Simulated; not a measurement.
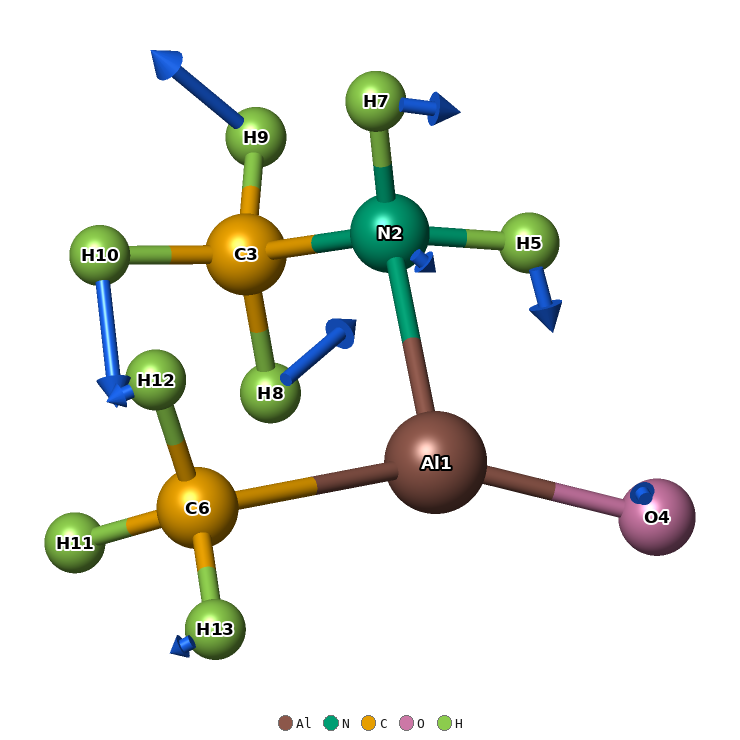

The arrows show one normal mode. Harmonic vibrations computed with RKS PBE0-D4/def2-TZVP at a stationary point of the same level.

Question: At what wavenumber does it lie?

Answer: 225 cm⁻¹; it is mode 6 of 33 counted from the lowest.

The PBE0-D4/def2-TZVP vibrational analysis behind this (13 atoms in its input) took 1.8 min on 8 threads of virtual AMD Turin. The host was shared, and the program was a development build.
